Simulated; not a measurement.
# Dielectric response of SrO (110) films, part 4 of 4

Wanted: ε of rocksalt SrO (110) by finite fields on slabs, and the band edges against the vacuum where run.

Plane-wave DFT, LDA, built-in PAW.

So far, gap on the k-mesh (eV): step 2 (relaxing the film, 10 atoms, units 5) 1.68; step 11 (single point on the relaxed film, 16 atoms, units 8) 2.00; step 12 (single point, 16 atoms, units 8, field 0.1 V/Å) 1.61; step 13 (single point, 16 atoms, units 8, field -0.1 V/Å) 1.61; step 15 (relaxing the film, 24 atoms, units 12) 2.02.

### Step 17. The relaxed film, single point, 24 atoms, units 12

The next thickness, treated alike, so that differences show the interior and the faces cancel.

input.yaml

```yaml
crystal:
  lattice:
    - [3.64867099, 0.0, 0.0]
    - [0.0, 5.16, 0.0]
    - [0.0, 0.0, 38.0676904501]
  atoms:
    - { symbol: Sr, position: [0.5, 0.5, 0.2468686186] }
    - { symbol: O, position: [0.5, 0.0, 0.2499938815] }
    - { symbol: Sr, position: [0.0, 0.0, 0.2892608676] }
    - { symbol: O, position: [0.0, 0.5, 0.2871910497] }
    - { symbol: Sr, position: [0.5, 0.5, 0.3378397091] }
    - { symbol: O, position: [0.5, 0.0, 0.3393435507] }
    - { symbol: Sr, position: [0.0, 0.0, 0.3836689666] }
    - { symbol: O, position: [0.0, 0.5, 0.382607197] }
    - { symbol: Sr, position: [0.5, 0.5, 0.4303221394] }
    - { symbol: O, position: [0.5, 0.0, 0.4310917279] }
    - { symbol: Sr, position: [0.0, 0.0, 0.4767953757] }
    - { symbol: O, position: [0.0, 0.5, 0.4761598908] }
    - { symbol: Sr, position: [0.5, 0.5, 0.5232047602] }
    - { symbol: O, position: [0.5, 0.0, 0.5238403073] }
    - { symbol: Sr, position: [0.0, 0.0, 0.5696780073] }
    - { symbol: O, position: [0.0, 0.5, 0.5689083432] }
    - { symbol: Sr, position: [0.5, 0.5, 0.6163310793] }
    - { symbol: O, position: [0.5, 0.0, 0.6173930277] }
    - { symbol: Sr, position: [0.0, 0.0, 0.6621603322] }
    - { symbol: O, position: [0.0, 0.5, 0.660656408] }
    - { symbol: Sr, position: [0.5, 0.5, 0.7107389134] }
    - { symbol: O, position: [0.5, 0.0, 0.7128088524] }
    - { symbol: Sr, position: [0.0, 0.0, 0.7531312026] }
    - { symbol: O, position: [0.0, 0.5, 0.7500057921] }
kpoints:
  mp_grid: { grid: [8, 6, 1] }
hamiltonian:
  xc: lda
scf:
  occupations: { method: fixed }
  convergence: { dr2_threshold: 1.0e-09 }
efield:
  axis: 3
  dipole_correction: true
  ramp_position: 0.97
  ramp_width: 0.06
output:
  eigenvalues: true
  dos: { projected: true, e_range: [-7, 7] }
  write_potential: true
  write_density: true
  volumetric_format: npy
checkpoint:
  write: end12.run
  compress: false
  write_wavefunctions: false
```

Launch:

```bash
> dft run input.yaml --threads 4 --pin off --max-ram 8192MiB --backend cpu --events-out ev --progress --plain --runs-dir out
```

Numbers of over 12 decimals in the logs are rounded to 6 here.

The program printed:

```text
[...]
Crystal: 24 atoms, lattice volume = 716.706 Å³
Basis set: ecut = 420 eV, 13975 PW (Γ)
Bands: 120, of which v1, the nominal top of the filled ones, is band 96 counted from 1 (95 counted from 0)
Symmetry: 4 space group operations
k-points: 20 of 48
[...]
k-point 0: bands = [... 92 lower, 2.8380, 2.8380, 3.0563, 3.0584, 5.0751, 5.0789, 5.8791, 6.2615, ... 20 higher]
  k-point 1: bands = [... 92 lower, 2.6822, 2.6895, 3.0277, 3.0295, 5.2279, 5.2300, 5.9945, 6.3939, ... 20 higher]
  k-point 2: bands = [... 92 lower, 2.6220, 2.6288, 2.9729, 2.9740, 5.5580, 5.5593, 6.3245, 6.6521, ... 20 higher]
  k-point 19: bands = [... 92 lower, 2.6265, 2.6266, 2.8961, 2.8961, 6.9772, 6.9772, 8.1804, 8.1804, ... 20 higher]
[key lines of the parts left out:]
SCF converged after 11 iterations
Free energy (F): -48030.559499 eV
Fermi energy:    3.058436 eV
Dipole field:    D = 0.000000 V/Å  (p = 0.000001 e·Å, saw-weighted, corrected)
Work function:   Φ+ = 3.5437 eV   Φ− = 3.5437 eV
```

Elapsed: 86 s, on 4 threads of Arm Neoverse V2, shared host; peak memory 2.8 GiB.

The electron's electrostatic potential energy less the highest filled level oscillates, so the rows of the table below give means over windows of 2.5 Å about each position, cut where the curve ends. Its maxima inside the range that stand out by 2 % of the span (Å: eV): 11.9: -5.41, 14.7: -5.91, 18.1: -5.92, 19.9: -5.92, 23.3: -5.91, 26.2: -5.41. Its minima: 10.3: -7.75, 13.7: -6.60, 17.2: -6.35, 19.0: -6.23, 20.8: -6.35, 24.4: -6.60, 27.8: -7.75.

Running mean over 1.824 Å of the planar mean; the ramp of the sawtooth is left out. The electron's electrostatic potential energy less the highest filled level by z; means over each step:

| z (Å) | electron's electrostatic potential energy less the highest filled level (eV) |
| --- | --- |
| 5.0 | 3.54 |
| 7.5 | 2.25 |
| 10.0 | -6.24 |
| 12.5 | -5.85 |
| 15.0 | -6.10 |
| 17.5 | -6.09 |
| 20.0 | -6.14 |
| 22.5 | -6.01 |
| 25.0 | -6.03 |
| 27.5 | -6.48 |
| 30.0 | 0.424 |
| 32.5 | 3.53 |

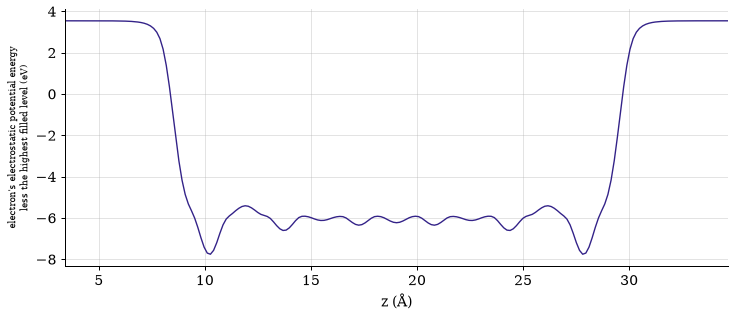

Electron's electrostatic potential energy less the highest filled level, plotted against z.

The gap is 2.02 eV, with the valence edge 3.54 eV and the conduction edge 1.53 eV under the upper vacuum level.

### Step 18. Single point, 24 atoms, units 12, field 0.1 V/Å

input.yaml: that of step 17 with these lines changed.

```diff
@@ -36,3 +36,3 @@
   occupations: { method: fixed }
-  convergence: { dr2_threshold: 1.0e-09 }
+  convergence: { dr2_threshold: 1.0e-10 }
 efield:
@@ -42,5 +42,4 @@
   ramp_width: 0.06
+  amplitude: 0.1
 output:
-  eigenvalues: true
-  dos: { projected: true, e_range: [-7, 7] }
   write_potential: true
@@ -48,5 +47 @@
   volumetric_format: npy
-checkpoint:
-  write: end12.run
-  compress: false
-  write_wavefunctions: false
```

The program printed:

```text
[...]
Crystal: 24 atoms, lattice volume = 716.706 Å³
Basis set: ecut = 420 eV, 13975 PW (Γ)
Bands: 120, of which v1, the nominal top of the filled ones, is band 96 counted from 1 (95 counted from 0)
Symmetry: 4 space group operations
k-points: 20 of 48
[...]
k-point 0: bands = [... 92 lower, 2.8312, 2.8750, 3.0774, 3.2850, 4.7273, 5.4127, 5.8488, 6.1140, ... 20 higher]
  k-point 1: bands = [... 92 lower, 2.7216, 2.8025, 2.8888, 3.2562, 4.8755, 5.5694, 5.9629, 6.2823, ... 20 higher]
  k-point 2: bands = [... 92 lower, 2.4552, 2.7476, 2.8206, 3.2008, 5.2087, 5.8984, 6.2800, 6.6301, ... 20 higher]
  k-point 19: bands = [... 92 lower, 2.4044, 2.6489, 2.8521, 3.1415, 6.6845, 7.2674, 7.9385, 7.9522, ... 20 higher]
[key lines of the parts left out:]
SCF converged after 16 iterations
Free energy (F): -48030.568290 eV
Fermi energy:    3.302206 eV
Dipole field:    D = 0.044397 V/Å  (p = 0.175844 e·Å, saw-weighted, corrected)
```

Wall time 1.7 min (4 threads); peak memory 2.8 GiB.

The dipole is 0.176 e·Å, and the gap on the mesh 1.425 eV.

### Step 19. Single point, 24 atoms, units 12, field -0.1 V/Å

input.yaml: that of step 18 with these lines changed.

```diff
@@ -42,3 +42,3 @@
   ramp_width: 0.06
-  amplitude: 0.1
+  amplitude: -0.1
 output:
```

The program printed:

```text
[...]
Crystal: 24 atoms, lattice volume = 716.706 Å³
Basis set: ecut = 420 eV, 13975 PW (Γ)
Bands: 120, of which v1, the nominal top of the filled ones, is band 96 counted from 1 (95 counted from 0)
Symmetry: 4 space group operations
k-points: 20 of 48
[...]
k-point 0: bands = [... 92 lower, 2.8312, 2.8750, 3.0773, 3.2850, 4.7274, 5.4126, 5.8488, 6.1142, ... 20 higher]
  k-point 1: bands = [... 92 lower, 2.7216, 2.8025, 2.8888, 3.2561, 4.8756, 5.5693, 5.9629, 6.2825, ... 20 higher]
  k-point 2: bands = [... 92 lower, 2.4552, 2.7476, 2.8206, 3.2008, 5.2088, 5.8983, 6.2800, 6.6301, ... 20 higher]
  k-point 19: bands = [... 92 lower, 2.4044, 2.6489, 2.8521, 3.1415, 6.6846, 7.2674, 7.9385, 7.9523, ... 20 higher]
[key lines of the parts left out:]
SCF converged after 16 iterations
Free energy (F): -48030.568290 eV
Fermi energy:    3.302180 eV
Dipole field:    D = -0.044397 V/Å  (p = -0.175845 e·Å, saw-weighted, corrected)
```

Elapsed: 1.7 min, on 4 threads; peak memory 2.8 GiB.

The dipole is -0.176 e·Å, and the gap on the mesh 1.425 eV.

### Step 20. Response with the atoms held, 24 atoms, units 12

This step: plane-wave DFT, LDA, built-in PAW; response to a field along the normal, atoms held.

Local field over the applied field, running mean. From the potentials at -0.1 and 0.1 V/Å; running mean over 1.824 Å, taken twice. The local field over applied field by z:

| z (Å) | local field over applied field |
| --- | --- |
| 5.0 | 0.993 |
| 7.5 | 0.743 |
| 10.0 | 0.177 |
| 12.5 | 0.276 |
| 15.0 | 0.262 |
| 17.5 | 0.255 |
| 20.0 | 0.259 |
| 22.5 | 0.268 |
| 25.0 | 0.257 |
| 27.5 | 0.197 |
| 30.0 | 0.576 |
| 32.5 | 0.982 |

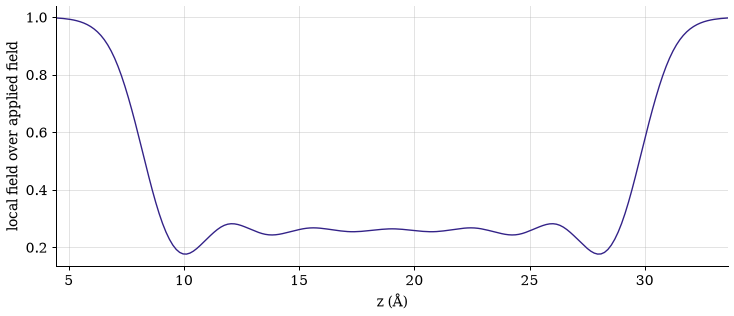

Local field over applied field, plotted against z.

The induced dipole is that of a conductor 16.90 Å thick.

### Step 21. Relaxing in the field, 24 atoms, units 12, field 0.05 V/Å

This step: plane-wave DFT, LDA, built-in PAW.

The same pair of relaxations in the field for this thickness.

input.yaml: that of step 19 with these lines changed.

```diff
@@ -42,3 +42,6 @@
   ramp_width: 0.06
-  amplitude: -0.1
+  amplitude: 0.05
+relax:
+  f_tol: 0.0006
+  max_steps: 70
 output:
```

The program printed:

```text
[...]
Crystal: 24 atoms, lattice volume = 716.706 Å³
Basis set: ecut = 420 eV, 13975 PW (Γ)
Bands: 120, of which v1, the nominal top of the filled ones, is band 96 counted from 1 (95 counted from 0)
Symmetry: 4 space group operations
k-points: 20 of 48
[...]
- { symbol: Sr, position: [0.5, 0.5, 0.616362] }
    - { symbol: O, position: [0.5, 0.0, 0.617372] }
    - { symbol: Sr, position: [1.0197511617612763e-19, 0.0, 0.662219] }
    - { symbol: O, position: [0, 0.5, 0.660603] }
    - { symbol: Sr, position: [0.5, 0.5, 0.710755] }
    - { symbol: O, position: [0.5, 0.0, 0.712811] }
    - { symbol: Sr, position: [1.1302362600154086e-19, 0.0, 0.753196] }
    - { symbol: O, position: [-1.0509850325024237e-19, 0.5, 0.749945] }
[key lines of the parts left out:]
SCF converged after 6 iterations
Free energy (F): -48030.562248 eV
Fermi energy:    3.089749 eV
Dipole field:    D = 0.027764 V/Å  (p = 0.109968 e·Å, saw-weighted, corrected)
```

Elapsed: 4.1 min, on 4 threads; peak memory 2.2 GiB; 16 min of CPU time.

No atom moved by 0.005 Å in the relaxation.

The relaxation took 5 steps and lowered the energy by 5.5e-4 eV; the largest force on the free atoms ends at 3.8e-4 eV/Å.

The dipole is 0.110 e·Å, and the gap on the mesh 1.916 eV.

### Step 22. Relaxing in the field, 24 atoms, units 12, field -0.05 V/Å

The opposite sign, again from the field-free geometry; the difference of the two cancels what relaxes without a field.

input.yaml: that of step 21 with these lines changed.

```diff
@@ -42,3 +42,3 @@
   ramp_width: 0.06
-  amplitude: 0.05
+  amplitude: -0.05
 relax:
```

The program printed:

```text
[...]
Crystal: 24 atoms, lattice volume = 716.706 Å³
Basis set: ecut = 420 eV, 13975 PW (Γ)
Bands: 120, of which v1, the nominal top of the filled ones, is band 96 counted from 1 (95 counted from 0)
Symmetry: 4 space group operations
k-points: 20 of 48
[...]
- { symbol: O, position: [0, 0.5, 0.568956] }
    - { symbol: Sr, position: [0.5, 0.5, 0.616307] }
    - { symbol: O, position: [0.5, 0.0, 0.617422] }
    - { symbol: Sr, position: [0, 0.0, 0.662109] }
    - { symbol: O, position: [1.1099999527593856e-19, 0.5, 0.660720] }
    - { symbol: Sr, position: [0.5, 0.5, 0.710733] }
    - { symbol: O, position: [0.5, 0.0, 0.712818] }
    - { symbol: Sr, position: [0, 0.0, 0.753077] }
    - { symbol: O, position: [1.2609874089183597e-19, 0.5, 0.750078] }
[key lines of the parts left out:]
SCF converged after 6 iterations
Free energy (F): -48030.562248 eV
Fermi energy:    3.089726 eV
Dipole field:    D = -0.027764 V/Å  (p = -0.109965 e·Å, saw-weighted, corrected)
```

Wall time 4.1 min (4 threads); peak memory 2.2 GiB.

No atom moved by 0.005 Å in the relaxation.

The relaxation took 5 steps and lowered the energy by 5.5e-4 eV; the largest force on the free atoms ends at 3.8e-4 eV/Å.

The dipole is -0.110 e·Å, and the gap on the mesh 1.916 eV.

### Step 23. Response with the atoms relaxed, 24 atoms, units 12

This step: plane-wave DFT, LDA, built-in PAW; response to a field along the normal, atoms relaxed.

Numbers from this step:

* equivalent conductor thickness p/(ε₀AE): 21.14 Å
* inner field over outer field: 0.07479
* local ε in the middle: 13.37

The local field over applied field oscillates, so the rows of the table below give means over windows of 3.94 Å about each position, cut where the curve ends. Its maxima inside the range that stand out by 2 % of the span (Å: value): 11.2: 0.281, 14.7: 0.156, 19.0: 0.0791, 23.3: 0.156, 26.9: 0.281. Its minima: 9.5: -0.180, 12.9: -0.0949, 16.5: -0.00210, 21.6: -0.00213, 25.1: -0.0949, 28.6: -0.180.

Local field over the applied field, running mean. From the potentials at -0.05 and 0.05 V/Å; running mean over 1.824 Å, taken twice. Local field over applied field against z; means over each step:

| z (Å) | local field over applied field |
| --- | --- |
| 6.43 | 0.866 |
| 10.37 | 0.0781 |
| 14.31 | 0.0406 |
| 18.25 | 0.0536 |
| 22.19 | 0.0669 |
| 26.13 | 0.0724 |
| 30.07 | 0.462 |

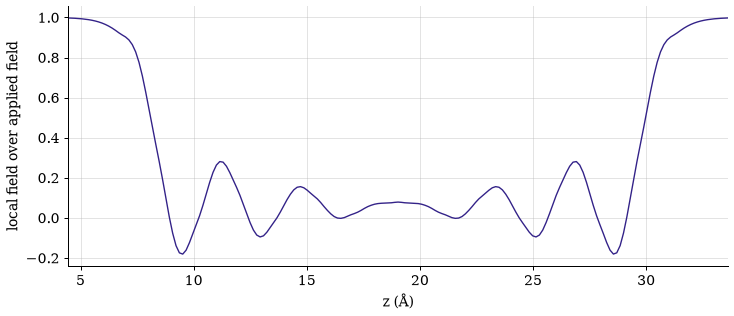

Local field over applied field, plotted against z.

The induced dipole is that of a conductor 21.14 Å thick.

### Step 24. Electronic ε from the series

This step: plane-wave DFT, LDA, built-in PAW; permittivity from the thickness series, atoms held.

Each added layer adds t(1 − 1/ε) to the dipole term, so the slope against thickness gives ε without a choice of where the film ends.

Numbers from this step:

```yaml
slope: 0.7323
intercept_of_the_fit: 2.769 Å
eps_of_the_interior: 3.735
```

Equivalent conductor thickness against distance between the outer atoms:

| distance between the outer atoms (Å) | equivalent conductor thickness (Å) |
| --- | --- |
| 6.87 | 7.83 |
| 12.20 | 11.7 |
| 19.27 | 16.9 |

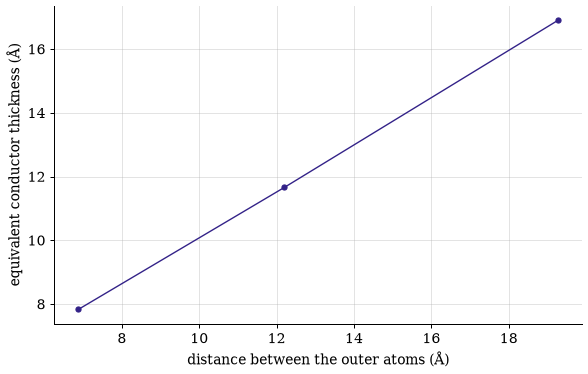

Equivalent conductor thickness, plotted against distance between the outer atoms.

By hand, from the thinnest and the thickest film: slope = (16.901 − 7.829) / (19.272 − 6.874) = 0.732, so ε = 1/(1 − 0.732) = 3.73.

### Step 25. Static ε from the series

This step: plane-wave DFT, LDA, built-in PAW; permittivity from the thickness series, atoms relaxed.

The same fit for the relaxed films. The nearer its slope lies to 1, the more ε hangs on small errors.

This step gave:

| Property | Result |
| --- | --- |
| slope | 0.9208 |
| intercept of the fit | 3.391 Å |
| ε of the interior | 12.63 |

Equivalent conductor thickness against distance between the outer atoms:

| distance between the outer atoms (Å) | equivalent conductor thickness (Å) |
| --- | --- |
| 6.87 | 9.72 |
| 19.27 | 21.1 |

By hand, from the thinnest and the thickest film: slope = (21.138 − 9.721) / (19.273 − 6.874) = 0.921, so ε = 1/(1 − 0.921) = 12.6. One nm of such a film has the capacitance of 3.9/12.6 = 0.31 nm of SiO₂ (its equivalent oxide thickness).

### Step 26. The same run with other settings

This step: plane-wave DFT, LDA, built-in PAW, but for the change named below.

System of this step: SrO (110), 5 units. The cell holds 10 atoms: 5 Sr and 5 O. Cell: a = 3.649 Å, b = 5.160 Å, c = 25.297 Å, α = 90.0°, β = 90.0°, γ = 90.0°. It derives from SrO (rocksalt SrO). Vacuum lies along c.

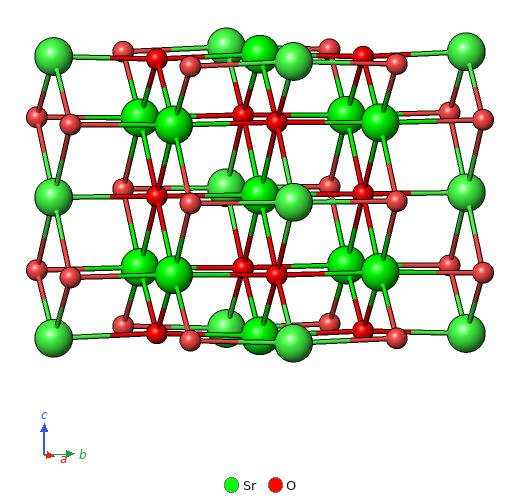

The cell of this step (strontium green, oxygen red). Some periodic images of atoms are drawn too.

An input spoilt on purpose, to show how the run answers: it repeats the earlier run at 0.1 V/Å, 5 units with hamiltonian.hubbard to sites: [species: O, l: f, u_eff: 30.0], and scf.max_iter set to 75.

input.yaml

```yaml
crystal:
  lattice:
    - [3.64867099, 0.0, 0.0]
    - [0.0, 5.16, 0.0]
    - [0.0, 0.0, 25.2973419818]
  atoms:
    - { symbol: Sr, position: [0.5, 0.5, 0.3641321839] }
    - { symbol: O, position: [0.5, 0.0, 0.367719669] }
    - { symbol: Sr, position: [0.0, 0.0, 0.4278331217] }
    - { symbol: O, position: [0.0, 0.5, 0.4262592966] }
    - { symbol: Sr, position: [0.5, 0.5, 0.5000000001] }
    - { symbol: O, position: [0.5, 0.0, 0.5000000088] }
    - { symbol: Sr, position: [0.0, 0.0, 0.5721668818] }
    - { symbol: O, position: [0.0, 0.5, 0.5737406995] }
    - { symbol: Sr, position: [0.5, 0.5, 0.6358678103] }
    - { symbol: O, position: [0.5, 0.0, 0.6322803283] }
kpoints:
  mp_grid: { grid: [8, 6, 1] }
hamiltonian:
  xc: lda
  hubbard: { sites: [{ species: O, l: f, u_eff: 30.0 }] }
scf:
  occupations: { method: fixed }
  convergence: { dr2_threshold: 1.0e-10 }
  max_iter: 75
efield:
  axis: 3
  dipole_correction: true
  ramp_position: 0.97
  ramp_width: 0.06
  amplitude: 0.1
output:
  write_potential: true
  write_density: true
  volumetric_format: npy
```

The program printed:

```text
Error: inconsistent input (hamiltonian.hubbard.sites[].l, hamiltonian.hubbard.sites[].shell): the file of O doesn't list 4f, and it can't be added: PBE doesn't bind the shell 4f of the free atom, whose level lies at +1.15 eV. Type an atom or ion with it (hamiltonian.pseudopotentials.projection_atoms), take another file or name another shell
```

Elapsed: 0.1 s, on 4 threads; peak memory 0.081 GiB.

The program refused the input before any cycle.

The program's message: “Error: inconsistent input (hamiltonian.hubbard.sites[].l, hamiltonian.hubbard.sites[].shell): the file of O doesn't list 4f, and it can't be added: PBE doesn't bind the shell 4f of the free atom, whos …”

The fault put into the input: a U on a shell that isn't there.

### Step 27. Varying the input

This step: plane-wave DFT, LDA, built-in PAW.

Another changed input: it repeats the earlier run at 0.1 V/Å, 5 units with efield.dipole_correction from true to false.

input.yaml: that of step 26 with these lines changed.

```diff
@@ -20,3 +20,2 @@
   xc: lda
-  hubbard: { sites: [{ species: O, l: f, u_eff: 30.0 }] }
 scf:
@@ -24,6 +23,5 @@
   convergence: { dr2_threshold: 1.0e-10 }
-  max_iter: 75
 efield:
   axis: 3
-  dipole_correction: true
+  dipole_correction: false
   ramp_position: 0.97
```

The program printed:

```text
[...]
Crystal: 10 atoms, lattice volume = 476.277 Å³
Basis set: ecut = 420 eV, 9317 PW (Γ)
Bands: 50, of which v1, the nominal top of the filled ones, is band 40 counted from 1 (39 counted from 0)
Symmetry: 4 space group operations
k-points: 20 of 48
[...]
SCF iter   1: F=—  HF=-20010.835608 eV  |F-HF|=—  |Δ(HF+E_count)|=         —  Δρ=8.96e-3  dr2=4.21e-1  ethr=1.77e-3  p=-0.000 e·Å  V_vac-E_F(+/−)=4.32/2.01 eV  ⟨swp⟩=7.2  Hψ=5036  notcnv=0  defer=166
[...]
SCF iter  13: F=-20010.746168 eV  HF=-20010.746168 eV  |F-HF|=4.73e-11  |Δ(HF+E_count)|=  6.18e-11  Δρ=8.67e-8  dr2=3.12e-11  ethr=1.00e-12  p=0.118 e·Å  V_vac-E_F(+/−)=4.41/2.21 eV  ⟨swp⟩=22.4  Hψ=5993  notcnv=0
SCF 1 converged in 13 iterations: F = -20010.746168 eV  dr2 = 3.12e-11
[...]
SCF converged after 13 iterations
Free energy (F): -20010.746168 eV
[...]
Internal energy: -20010.746168 eV  (E = F + TS)
E sigma→0 (E₀):  -20010.746168 eV
Fermi energy:    0.823341 eV
Dipole field:    D = 0.044855 V/Å  (p = 0.118062 e·Å, saw-weighted)
Work function:   not extracted (applied field tilts the vacuum); planar V_es + V_field profile in the machine report
[...]
--- Band table (eV; the first three rows and the last of 20) ---
  k-point 0: bands = [... 36 lower, 0.4319, 0.4621, 0.4960, 0.8233, 2.3046, 2.8545, 3.4067, 3.6878, ... 6 higher]
  k-point 1: bands = [... 36 lower, 0.1263, 0.4018, 0.4937, 0.7929, 2.4544, 2.9987, 3.4971, 3.8336, ... 6 higher]
  k-point 2: bands = [... 36 lower, -0.2066, 0.3436, 0.4436, 0.7350, 2.7762, 3.2967, 3.6805, 4.2286, ... 6 higher]
  k-point 19: bands = [... 36 lower, -0.0575, 0.2934, 0.2995, 0.5387, 4.2443, 4.6114, 5.4677, 5.5067, ... 6 higher]
```

It took 18 s on 4 threads; peak memory 1 GiB; 71 s of CPU time.

| quantity | this run | earlier run | difference |
| --- | --- | --- | --- |
| dipole along the normal (e·Å) | 0.1181 | 0.08145 | 0.037 |
| gap on the k-mesh (eV) | 1.481 | 1.569 | -0.088 |

With the dipole correction off, the periodic images add a field of their own to the typed one.

What moves beyond 0.01 in its unit (for the dipole 0.5 % and 5e-5 e·Å): dipole along the normal (+0.0366 e·Å) and gap on the k-mesh (-0.088 eV).

These numbers are not those of the isolated slab.

### Step 28. What came out

| Property | Result |
| --- | --- |
| electronic ε from the thickness series | 3.73 |
| static ε from the thickness series | 12.6 |
| local electronic ε, middle of 12 units | 3.81 |

What this shows: The films give an electronic ε of 3.73 and a static ε of 12.6. The slope of the series and the field inside the thickest film give 3.73 and 3.81, in agreement. Ions raise ε from 3.73 to 12.6. The static value rests on two thicknesses alone. The in-plane lattice constants are held at typed bulk values. Semilocal functionals tend to overestimate the electronic ε a little.

[Logs are printed without paths, hosts, clocks, repeated set-up lines and the standing remarks that a program may print on its own settings, such as how far it seeks lower states.]

[Hosts, paths, dates, database ids (printed as entryN), source tags and the programs' standing remarks are cut or masked in the printed files.]

[Maps of the electrostatic potential energy from the program leave out the sawtooth potential of an applied field or a dipole correction, so their vacuum need not be flat; planar profiles and work functions include it.]
